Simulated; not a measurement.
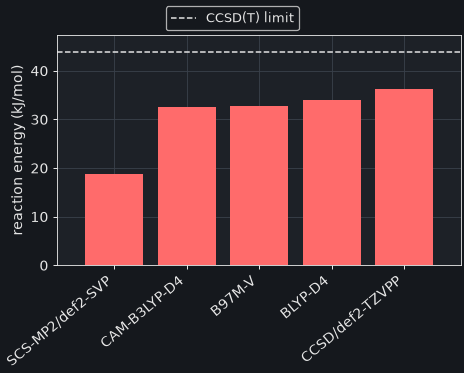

Electronic reaction energy of CH₆ClNSi (N[SiH2]CCl) + H₂O (O) → CH₇NOSi (N[SiH2]CO) + HCl (Cl) (SMILES in brackets) at several levels (functionals in def2-TZVPP unless a basis is named), isolated molecules at PBE0-D4 triple-zeta geometries, minima by their frequencies, no zero-point or thermal terms. The line is frozen-core CCSD(T) at the basis limit (MP2 extrapolated from triple and quadruple zeta, plus CCSD(T) less MP2 in a smaller set). The distance of SCS-MP2/def2-SVP and CCSD/def2-TZVPP to the limit includes basis error. The limit lies 7.2 kJ/mol from CCSD(T)/def2-TZVPP, so the line itself is uncertain by a part of that.

Q: What do zero-point energy and temperature add?

A: Zero-point change −1.3 kJ/mol; at 298.15 K and 1 bar the CCSD(T) limit plus thermal terms gives an enthalpy of reaction of 40.8 and a free energy of 45.1 kJ/mol (harmonic PBE0-D4 modes, ideal gas).

Q: Give the values.

A:
```tsv
level	kJ/mol	less CCSD(T) limit
SCS-MP2/def2-SVP	18.9	−24.9
CAM-B3LYP-D4	32.5	−11.4
B97M-V	32.7	−11.1
BLYP-D4	34.1	−9.7
CCSD/def2-TZVPP	36.3	−7.5
CCSD(T) limit	43.8	0.0
```

Note: one conformer of each flexible molecule.
